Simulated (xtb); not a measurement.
**C6H7N (4-methylpyridine) at GFN2-xTB**

Aim: a structure relaxation of C6H7N (4-methylpyridine). 

Program for the calculation: xtb 6.7.1 later snapshot.

1 further run of the same task is left out (set aside as unsound or not needed).

## (1) The structure to begin with

The species is C6H7N (14 atoms), meant as a singlet with charge 0. As SMILES, `Cc1ccncc1`. All atoms were displaced at random from a relaxed shape. The run starts from this shape.

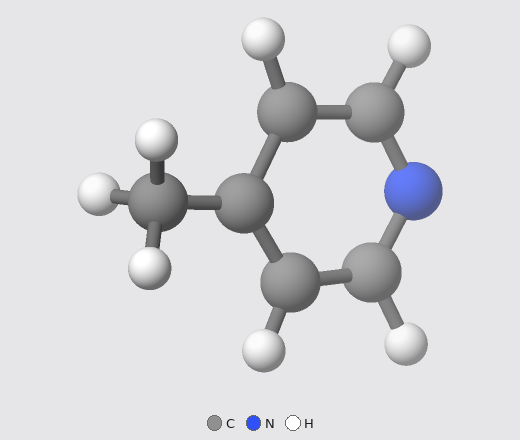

Viewed from a chosen angle; carbon grey, nitrogen blue, hydrogen white.

## (2) A structure relaxation at GFN2-xTB

Input file xcontrol:

```
$opt
   engine=inertial
$end
```

Input file mol.coord:

```
$coord
      0.911755060609     -2.323267092137      2.703347707583  c
      0.256775985814     -0.833463707266      0.698499467445  c
     -1.264604722600     -1.482527939291     -1.272541572323  c
     -2.074068908083      0.349315874137     -3.024884607688  c
     -1.199069020598      2.611393634359     -3.076511925413  n
      0.226049039028      3.402092839425     -1.281083134406  c
      0.848241365561      1.890368631508      0.737673490009  c
      1.112198310648     -4.378854478722      2.112071300449  h
     -0.443613207756     -2.085445059353      4.214864045627  h
      2.911878985436     -1.841103471439      3.405173093008  h
     -1.979053478537     -3.278296881001     -1.427272347407  h
     -3.197038657642     -0.487133600406     -4.638994177038  h
      0.844594194140      5.313607506268     -1.341705548484  h
      2.275551507491      2.716575790456      2.110124882541  h
$end
```

Run with:

```console
$ xtb mol.coord --input xcontrol --gfn 2 --opt tight --uhf 0 | tee run.log
```

Log:

```text
* xtb version 6.7.1
   ID    Z sym.   atoms
    1    6 c      1-4, 6, 7
    2    7 n      5
    3    1 h      8-14

           -------------------------------------------------
          |                Calculation Setup                |
           -------------------------------------------------

          program call               : xtb mol.coord --input xcontrol --gfn 2 --opt tight --uhf 0
          coordinate file            : mol.coord
          omp threads                :                     1

           -------------------------------------------------
          |                 G F N 2 - x T B                 |
           -------------------------------------------------

      * Hamiltonian:
        H0-scaling (s, p, d)           1.850000    2.230000    2.230000
        zeta-weighting                 0.500000
      * Dispersion:
        s8                             2.700000
        a1                             0.520000
        a2                             5.000000
        s9                             5.000000
      * Repulsion:
        kExp                           1.500000    1.000000
        rExp                           1.000000
      * Coulomb:
        alpha                          2.000000
        third order                    shell-resolved
        anisotropic                    true
        a3                             3.000000
        a5                             4.000000
        cn-shift                       1.200000
        cn-exp                         4.000000
        max-rad                        5.000000

          ...................................................
          :                      SETUP                      :
          :.................................................:
          :  # basis functions                  35          :
          :  # atomic orbitals                  35          :
          :  # shells                           21          :
          :  # electrons                        36          :
          :  max. iterations                   250          :
          :  Hamiltonian                  GFN2-xTB          :
          :  restarted?                      false          :
          :  GBSA solvation                  false          :
          :  PC potential                    false          :
          :  electronic temp.          300.0000000     K    :
          :  accuracy                    1.0000000          :
          :  -> integral cutoff          0.2500000E+02      :
          :  -> integral neglect         0.1000000E-07      :
          :  -> SCF convergence          0.1000000E-05 Eh   :
          :  -> wf. convergence          0.1000000E-03 e    :
          :  Broyden damping             0.4000000          :
          :  net charge                          0          :
          :  unpaired electrons                  0          :
          ...................................................

 iter      E             dE          RMSdq      gap      omega  full diag
   1    -19.6164622 -0.196165E+02  0.374E+00    3.19       0.0  T
   2    -19.6372054 -0.207432E-01  0.228E+00    3.21       1.0  T
   3    -19.6336697  0.353566E-02  0.111E+00    3.16       1.0  T
[... 7 lines of this table left out ...]
  11    -19.6413183 -0.865167E-09  0.117E-04    3.03     227.7  T

   *** convergence criteria satisfied after 11 iterations ***

         #    Occupation            Energy/Eh            Energy/eV
      -------------------------------------------------------------
         1        2.0000           -0.6621759             -18.0187
       ...           ...                  ...                  ...
        12        2.0000           -0.4817287             -13.1085
        13        2.0000           -0.4706055             -12.8058
        14        2.0000           -0.4661419             -12.6844
[... 8 lines of this table left out ...]
        23                          0.0806868               2.1956
       ...                                ...                  ...
        35                          0.7063344              19.2203
      -------------------------------------------------------------
                  HL-Gap            0.1112980 Eh            3.0286 eV
             Fermi-level           -0.2998721 Eh           -8.1599 eV

 SCC (total)                   0 d,  0 h,  0 min,  0.005 sec
 SCC setup                      ...        0 min,  0.000 sec (  1.208%)
 Dispersion                     ...        0 min,  0.000 sec (  1.001%)
 classical contributions        ...        0 min,  0.000 sec (  0.150%)
 integral evaluation            ...        0 min,  0.001 sec ( 12.384%)
 iterations                     ...        0 min,  0.003 sec ( 55.881%)
 molecular gradient             ...        0 min,  0.001 sec ( 27.545%)
 printout                       ...        0 min,  0.000 sec (  1.678%)

[... 24 lines left out ...]
          :   energy convergence        0.1000000E-05 Eh    :
[... 45 lines left out ...]
 * total energy  :   -19.2986758 Eh     change    :  -0.6735107E-02 Eh
[... 33 lines left out ...]
 * total energy  :   -19.3108086 Eh     change    :  -0.5457932E-02 Eh
[... 33 lines left out ...]
 * total energy  :   -19.3157342 Eh     change    :  -0.1421502E-02 Eh
[... 33 lines left out ...]
 * total energy  :   -19.3158943 Eh     change    :  -0.1059616E-03 Eh
[... 33 lines left out ...]
 * total energy  :   -19.3162412 Eh     change    :  -0.1937746E-03 Eh
[... 33 lines left out ...]
 * total energy  :   -19.3167177 Eh     change    :  -0.2501289E-03 Eh
[... 33 lines left out ...]
 * total energy  :   -19.3173418 Eh     change    :  -0.3306494E-03 Eh
[... 35 lines left out ...]
 * total energy  :   -19.3180692 Eh     change    :  -0.3702521E-03 Eh
[... 35 lines left out ...]
 * total energy  :   -19.3188155 Eh     change    :  -0.3739344E-03 Eh
[... 35 lines left out ...]
 * total energy  :   -19.3196400 Eh     change    :  -0.4335105E-03 Eh
[... 34 lines left out ...]
 * total energy  :   -19.3203931 Eh     change    :  -0.3775543E-03 Eh
[... 34 lines left out ...]
 * total energy  :   -19.3210469 Eh     change    :  -0.3003444E-03 Eh
[... 35 lines left out ...]
 * total energy  :   -19.3214614 Eh     change    :  -0.1836632E-03 Eh
[... 33 lines left out ...]
 * total energy  :   -19.3217639 Eh     change    :  -0.1487475E-03 Eh
[... 35 lines left out ...]
 * total energy  :   -19.3220354 Eh     change    :  -0.1232136E-03 Eh
[... 35 lines left out ...]
 * total energy  :   -19.3221551 Eh     change    :  -0.4535493E-04 Eh
[... 33 lines left out ...]
 * total energy  :   -19.3221838 Eh     change    :  -0.1865559E-04 Eh
[... 33 lines left out ...]
 * total energy  :   -19.3222365 Eh     change    :  -0.2793865E-04 Eh
[... 33 lines left out ...]
 * total energy  :   -19.3222907 Eh     change    :  -0.2605793E-04 Eh
[... 33 lines left out ...]
 * total energy  :   -19.3223404 Eh     change    :  -0.2436622E-04 Eh
[... 33 lines left out ...]
 * total energy  :   -19.3223919 Eh     change    :  -0.2676571E-04 Eh
[... 34 lines left out ...]
 * total energy  :   -19.3224260 Eh     change    :  -0.1633380E-04 Eh
[... 33 lines left out ...]
 * total energy  :   -19.3224472 Eh     change    :  -0.8118598E-05 Eh
[... 33 lines left out ...]
 * total energy  :   -19.3224510 Eh     change    :  -0.4941645E-06 Eh
[... 30 lines left out ...]
 * total energy  :   -19.3224516 Eh     change    :  -0.4004221E-06 Eh
[... 29 lines left out ...]
 * total energy  :   -19.3224529 Eh     change    :  -0.7195845E-06 Eh
[... 29 lines left out ...]
 * total energy  :   -19.3224546 Eh     change    :  -0.8993272E-06 Eh
[... 29 lines left out ...]
 * total energy  :   -19.3224568 Eh     change    :  -0.1119806E-05 Eh
[... 29 lines left out ...]
 * total energy  :   -19.3224590 Eh     change    :  -0.1118543E-05 Eh
[... 30 lines left out ...]
 * total energy  :   -19.3224611 Eh     change    :  -0.9959359E-06 Eh
[... 31 lines left out ...]
 * total energy  :   -19.3224634 Eh     change    :  -0.1291608E-05 Eh
[... 31 lines left out ...]
 * total energy  :   -19.3224671 Eh     change    :  -0.1985877E-05 Eh
[... 32 lines left out ...]
 * total energy  :   -19.3224709 Eh     change    :  -0.1777198E-05 Eh
[... 32 lines left out ...]
 * total energy  :   -19.3224731 Eh     change    :  -0.7671449E-06 Eh
[... 30 lines left out ...]
 * total energy  :   -19.3224750 Eh     change    :  -0.9723027E-06 Eh
[... 31 lines left out ...]
 * total energy  :   -19.3224768 Eh     change    :  -0.8413085E-06 Eh
[... 23 lines left out ...]
 final structure:
[... 70 lines left out ...]
   *** convergence criteria satisfied after 3 iterations ***
[... 25 lines left out ...]
         :::::::::::::::::::::::::::::::::::::::::::::::::::::
         ::                     SUMMARY                     ::
         :::::::::::::::::::::::::::::::::::::::::::::::::::::
         :: total energy             -19.322476805346 Eh    ::
         :: gradient norm              0.000755869148 Eh/a0 ::
         :: HOMO-LUMO gap              3.306487749571 eV    ::
         ::.................................................::
         :: SCC energy               -19.656883989101 Eh    ::
         :: -> isotropic ES            0.008759277661 Eh    ::
         :: -> anisotropic ES          0.002992865908 Eh    ::
         :: -> anisotropic XC          0.017660225739 Eh    ::
         :: -> dispersion             -0.009758400385 Eh    ::
         :: repulsion energy           0.334407183755 Eh    ::
         :: add. restraining           0.000000000000 Eh    ::
         :: total charge              -0.000000000000 e     ::
         :::::::::::::::::::::::::::::::::::::::::::::::::::::

           -------------------------------------------------
          |                Property Printout                |
           -------------------------------------------------

    * Orbital Energies and Occupations

         #    Occupation            Energy/Eh            Energy/eV
      -------------------------------------------------------------
         1        2.0000           -0.6599167             -17.9572
       ...           ...                  ...                  ...
         6        2.0000           -0.5724947             -15.5784
         7        2.0000           -0.5284769             -14.3806
         8        2.0000           -0.5205362             -14.1645
[... 20 lines of this table left out ...]
        29                          0.2205148               6.0005
       ...                                ...                  ...
        35                          0.6261796              17.0392
      -------------------------------------------------------------
                  HL-Gap            0.1215112 Eh            3.3065 eV
             Fermi-level           -0.3032416 Eh           -8.2516 eV

     #   Z          covCN         q      C6AA      α(0)
     1   6          3.757    -0.111    22.676     6.789
     2   6          2.975     0.035    27.211     8.557
     3   6          2.919    -0.049    29.229     8.866
[... 10 lines of this table left out ...]
    14   1          0.926     0.033     2.548     2.496

 Mol. C6AA /au·bohr⁶  :       2226.825621
 Mol. C8AA /au·bohr⁸  :      52667.822378
 Mol. α(0) /au        :         74.794570

Wiberg/Mayer (AO) data.
largest (>0.10) Wiberg bond orders for each atom

 ---------------------------------------------------------------------------
     #   Z sym  total        # sym  WBO       # sym  WBO       # sym  WBO
 ---------------------------------------------------------------------------
     1   6      3.996 --     2      1.029     8      0.982    10      0.980
                             9      0.964
     2   6      3.987 --     3      1.410     7      1.408     1      1.029
                             5      0.100
     3   6      3.992 --     4      1.435     2      1.410    11      0.969
                             6      0.112
     4   6      3.983 --     5      1.437     3      1.435    12      0.964
                             7      0.112
     5   7      3.060 --     4      1.437     6      1.435     2      0.100
     6   6      3.983 --     7      1.437     5      1.435    13      0.964
                             3      0.112
     7   6      3.992 --     6      1.437     2      1.408    14      0.969
                             4      0.112
     8   1      0.998 --     1      0.982
     9   1      0.997 --     1      0.964
    10   1      0.998 --     1      0.980
    11   1      0.999 --     3      0.969
    12   1      0.998 --     4      0.964
    13   1      0.998 --     6      0.964
    14   1      0.999 --     7      0.969
 ---------------------------------------------------------------------------

Topologies differ in total number of bonds
Writing topology from bond orders to xtbtopo.mol

molecular dipole:
                 x           y           z       tot (Debye)
 q only:        0.180      -0.415       0.505
   full:        0.290      -0.669       0.813       2.777
molecular quadrupole (traceless):
                xx          xy          yy          xz          yz          zz
 q only:        0.006       1.528       0.615       0.401       1.515      -0.621
  q+dip:       -0.128       3.643       1.632       1.277       3.510      -1.504
   full:        1.051       2.910       0.650      -0.315       4.040      -1.700

           -------------------------------------------------
          |                Geometry Summary                 |
           -------------------------------------------------

      molecular mass/u    :       93.1267039
   center of mass at/Å    :       -0.1523261       0.2598320      -0.3336956
  moments of inertia/u·Å² :        0.8536120E+02   0.1965323E+03   0.2787610E+03
rotational constants/cm⁻¹ :        0.1974859E+00   0.8577537E-01   0.6047342E-01

 * 13 selected distances

     #   Z          #   Z                                           value/Å
     2   6          3   6                                         1.3906228
     3   6          4   6                                         1.3852725
     4   6          5   7                                         1.3219301
     5   7          6   6                                         1.3222363
     2   6          7   6                                         1.3909074 (max)
     6   6          7   6                                         1.3845936
     1   6          8   1                                         1.0874653
     1   6          9   1                                         1.0905332
     1   6         10   1                                         1.0877007
     3   6         11   1                                         1.0799631 (min)
     4   6         12   1                                         1.0824414
     6   6         13   1                                         1.0823765
     7   6         14   1                                         1.0799634

 * 3 distinct bonds (by element types)

   Z      Z             #   av. dist./Å        max./Å        min./Å
   1 H    6 C           7     1.0843491     1.0905332     1.0799631
   6 C    6 C           4     1.3878491     1.3909074     1.3845936
   6 C    7 N           2     1.3220832     1.3222363     1.3219301

optimized geometry written to: xtbopt.coord

           -------------------------------------------------
          | TOTAL ENERGY              -19.322476805346 Eh   |
          | GRADIENT NORM               0.000755869148 Eh/α |
          | HOMO-LUMO GAP               3.306487749571 eV   |
           -------------------------------------------------

------------------------------------------------------------------------
------------------------------------------------------------------------
 total:
 * wall-time:     0 d,  0 h,  0 min,  0.240 sec
 *  cpu-time:     0 d,  0 h,  0 min,  0.240 sec
 * ratio c/w:     1.000 speedup
 SCF:
 * wall-time:     0 d,  0 h,  0 min,  0.005 sec
 *  cpu-time:     0 d,  0 h,  0 min,  0.005 sec
 * ratio c/w:     1.000 speedup
 ANC optimizer:
 * wall-time:     0 d,  0 h,  0 min,  0.229 sec
 *  cpu-time:     0 d,  0 h,  0 min,  0.229 sec
 * ratio c/w:     1.000 speedup
```

Standard error:

```text
normal termination of xtb
```

It took 0.25 s on 1 thread of Arm Neoverse V2, shared host.

Steps, from the record of the run:

```
step  energy from the first frame kept (eV)
   0                                 0.0000
   3                                -0.5133
   6                                -0.7958
   9                                -0.8043
  12                                -0.8226
  15                                -0.8493
  18                                -0.8797
  21                                -0.9123
  24                                -0.9404
  27                                -0.9559
  30                                -0.9673
  33                                -0.9708
  36                                -0.9728
  39                                -0.9749
  42                                -0.9770
  45                                -0.9783
  48                                -0.9786
  51                                -0.9786
  54                                -0.9787
  57                                -0.9788
  60                                -0.9789
  63                                -0.9790
  66                                -0.9791
  69                                -0.9792
  72                                -0.9793
```

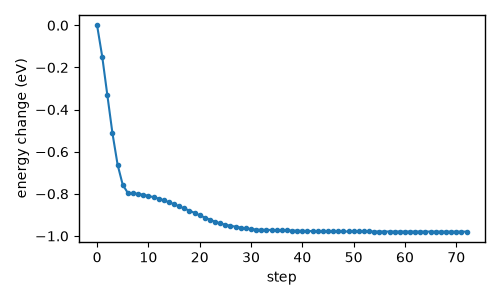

Energy along the run.

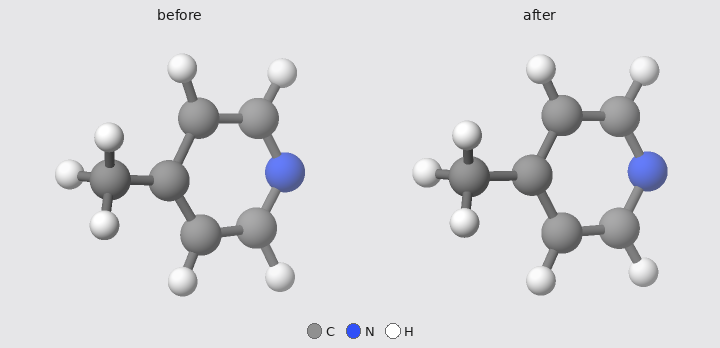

Before and after, at one scale.

After the run. Bond lengths: C1–C2 1.495 Å, C2–C3 1.391 Å, C3–C4 1.385 Å, C4–N5 1.322 Å, N5–C6 1.322 Å, C2–C7 1.391 Å, C6–C7 1.385 Å, C1–H8 1.087 Å, C1–H9 1.091 Å, C1–H10 1.088 Å, C3–H11 1.080 Å, C4–H12 1.082 Å, C6–H13 1.082 Å, C7–H14 1.080 Å. Some angles: C1–C2–C3 121.6°, C1–C2–C7 121.0°, C3–C2–C7 117.3°, C2–C3–C4 118.9°, C3–C4–N5 123.6°, C4–N5–C6 117.6°, N5–C6–C7 123.5°, C2–C7–C6 119.0°, C2–C1–H8 111.2°, C2–C1–H9 109.4°.

## (3) Summary of results

Level: GFN2-xTB.

| quantity | value |
| --- | --- |
| total energy at the end | -19.32248 Eh |
| dipole moment | 2.78 D |
| HOMO energy | -9.90 eV |
| LUMO energy | -6.60 eV |
| HOMO–LUMO gap | 3.31 eV |
| dispersion energy | -25.62 kJ/mol |
| mean polarisability (D4 model) | 74.8 bohr³ |

What this shows: At the final geometry: Bond lengths: C1–C2 1.495 Å, C2–C3 1.391 Å, C3–C4 1.385 Å, C4–N5 1.322 Å, N5–C6 1.322 Å, C2–C7 1.391 Å, C6–C7 1.385 Å, C1–H8 1.087 Å, C1–H9 1.091 Å, C1–H10 1.088 Å, C3–H11 1.080 Å, C4–H12 1.082 Å, C6–H13 1.082 Å, C7–H14 1.080 Å. Some angles: C1–C2–C3 121.6°, C1–C2–C7 121.0°, C3–C2–C7 117.3°, C2–C3–C4 118.9°, C3–C4–N5 123.6°, C4–N5–C6 117.6°, N5–C6–C7 123.5°, C2–C7–C6 119.0°, C2–C1–H8 111.2°, C2–C1–H9 109.4°. The optimisation took 72 steps and changed the energy by -0.979 eV. Mulliken charges run from -0.23 on N5 to +0.06 on C4.
